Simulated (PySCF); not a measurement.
C₅H₈NPSi (SMILES Cc1ccpc([SiH3])n1)

```xyz
16

C    -1.3143    2.0412    0.3549
C    -0.8588    0.6408    0.0776
C    -1.7931   -0.3532   -0.2138
C    -1.4320   -1.6553   -0.4766
P     0.2072   -2.2321   -0.4823
C     1.0256   -0.7257   -0.0851
Si    2.9205   -0.7052    0.0612
N     0.4476    0.4365    0.1299
H    -1.8536    2.4404   -0.5031
H    -1.9842    2.0591    1.2137
H    -0.4521    2.6690    0.5594
H    -2.8407   -0.0807   -0.2308
H    -2.2099   -2.3789   -0.6956
H     3.3332    0.6544    0.3908
H     3.3116   -1.6558    1.1063
H     3.4853   -1.1455   -1.2179
```

Geometry: GFN2-xTB.

Computed with PBE0/def2-SVPD, SCF density, gas phase in PySCF.

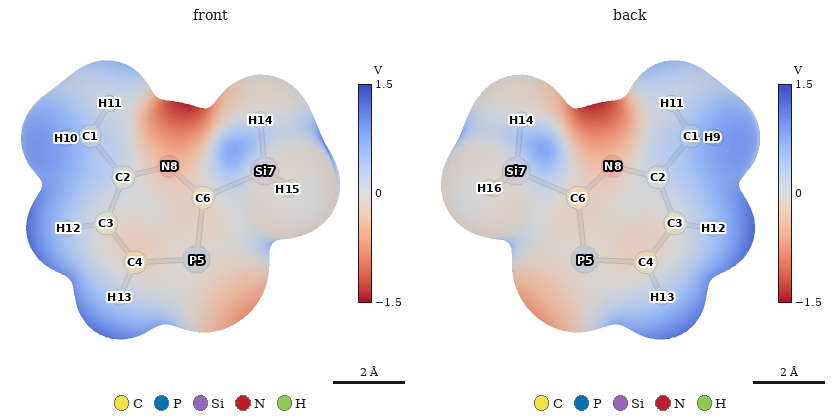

Figure 1. The molecular electrostatic potential painted on the density surface at 0.002 e/bohr³, seen from the front and from behind; red is negative and blue positive.

**Where is the surface potential most negative and most positive?**

The most negative region (about −1.4 V) lies over N8, the most positive (about +1.2 V) over H12 and H13. N8 is a likely acceptor of a hydrogen bond.

**How polar is the molecule by this calculation?**

Its dipole moment is 2.42 D.

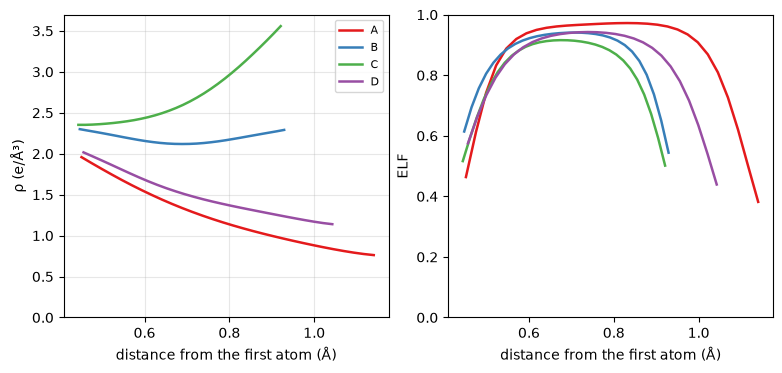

Figure 2. Electron density and ELF along straight lines between neighbouring atoms. The curves leave out the atomic cores.

**Which curve belongs to which contact (C–C, C–N, C–P and C–Si)? The first atom named is at distance zero.**

Curve A: C–Si (1.90 Å): ρ at the midpoint is about 0.94 e/Å³; the ELF peaks at about 1 between the atoms; localised, covalent bonding. Curve B: C–C (1.38 Å): the density is about 2.1 e/Å³ at the midpoint; the ELF peaks at about 0.95 between the atoms, as expected for a covalent bond. Curve C: C–N (1.32 Å): the density is about 2.5 e/Å³ at the midpoint; the ELF peaks at about 0.90 between the atoms: localised, covalent bonding. Curve D: C–P (1.74 Å): ρ at the midpoint is about 1.3 e/Å³; the ELF peaks at about 0.95 between the atoms, as expected for a covalent bond.

Cost: the TDDFT PBE0/def2-SVPD run behind this (16 atoms in its input) took 57 s of wall time on one thread of Arm Neoverse V1, with a peak memory of 0.95 GiB. The host was shared with other jobs.
